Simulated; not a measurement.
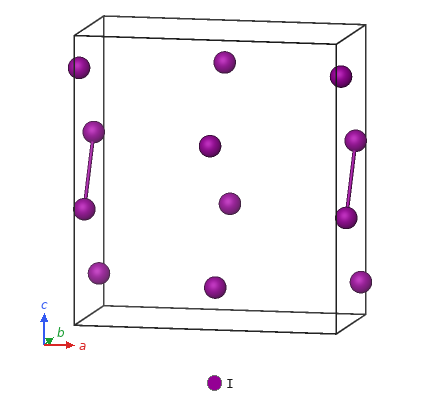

I (Cmce, No. 64): coordinates from a relaxation at fixed volume with DFT PBE, spin-orbit coupling, plane waves, PAW.

```
I
1.0
     9.11159    0.00000    0.00000
     0.00000    4.56386    0.00000
     0.00000    0.00000    9.94573
I
8
Cartesian
  4.5558 0.7328 6.1897
  4.5558 3.8311 3.7561
  4.5558 3.0147 8.7289
  4.5558 1.5491 1.2168
  0.0000 3.0147 6.1897
  0.0000 1.5491 3.7561
  0.0000 0.7328 8.7289
  0.0000 3.8311 1.2168
```

What will a dark-field STEM-like image along [101] show? Simulated incoherent Z contrast: every atom adds Z^1.6 spread by a probe of 0.79 Å full width; channelling and multiple scattering are left out. The probe carries 25 % of its weight in a tail 2.5 times as wide. The display is stretched by a gamma of 0.65; percentages refer to the linear signal. The speckle of an amorphous layer was added.

Answer. The columns repeat on a centred rectangular net of 4.56 × 6.72 Å (plane group c2mm). All columns are alike (I). The shortest distance between visible columns is 1.47 Å in projection. Along the beam the structure repeats every 13.49 Å (by the cell; the image doesn't show it).

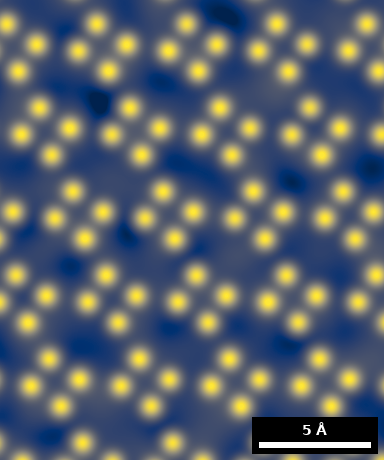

The simulated image.

Run time: a run of the PBE fixed-volume relaxation with spin-orbit coupling behind this (4 atoms in its input) needed 3.3 min of wall time on 4 threads (processor not recorded). The program was a development build.
